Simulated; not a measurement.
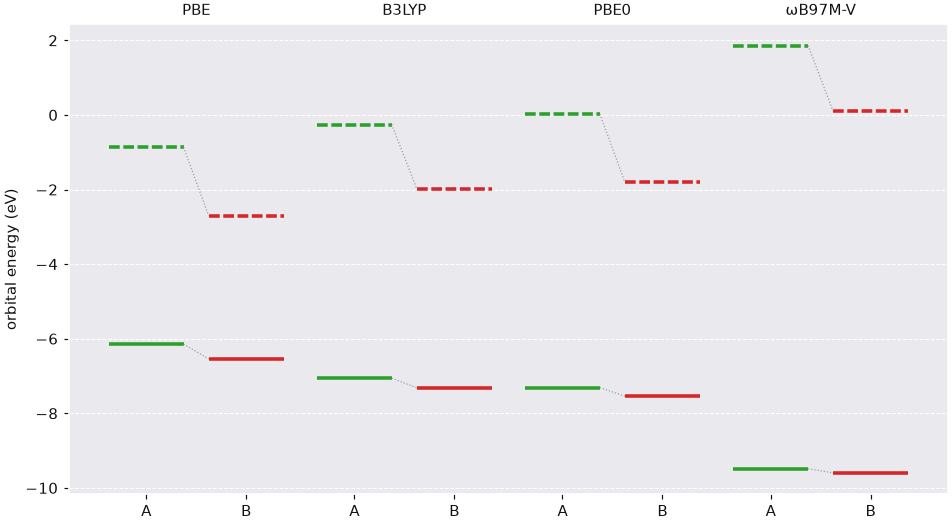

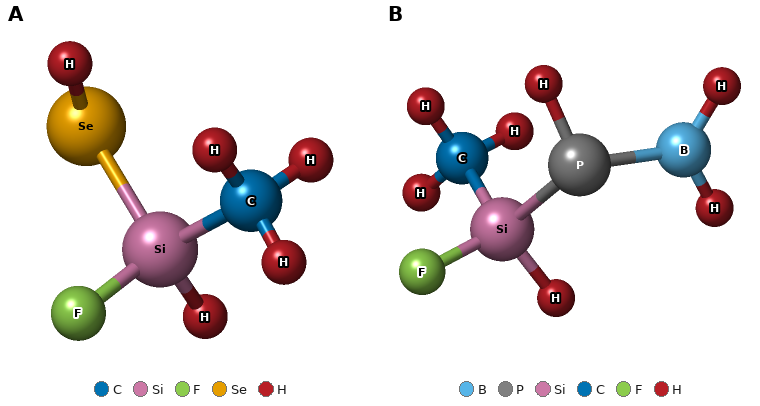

One change: A, CH₅FSeSi (SMILES C[Si@@H](F)[SeH]), becomes B, CH₇BFPSi (SMILES BP[Si@H](C)F). SeH on Si is replaced by BPH₃ (bound through P). HOMO (solid) and LUMO (dashed) computed in def2-TZVPP at PBE0-D4/def2-TZVP geometries, both minima by their frequencies, gas phase. Empty levels above zero depend strongly on the basis.

> What does the change do to HOMO and LUMO?

PBE: the HOMO falls by 0.39 eV, the LUMO falls by 1.84 eV, and the separation goes from 5.28 to 3.84 eV. B3LYP: the HOMO falls by 0.26 eV, the LUMO falls by 1.73 eV, and the separation goes from 6.80 to 5.33 eV. PBE0: the HOMO falls by 0.23 eV, the LUMO falls by 1.83 eV, and the separation goes from 7.33 to 5.73 eV. ωB97M-V: the HOMO falls by 0.11 eV, the LUMO falls by 1.76 eV, and the separation goes from 11.35 to 9.70 eV.

> Do the functionals agree on the effect?

They agree on the direction for both levels; the HOMO shift lies between −0.39 and −0.11 eV and the LUMO shift between −1.84 and −1.73 eV, while the separations themselves differ by up to 6.1 eV between functionals.

Caveats: one conformer of each flexible molecule.
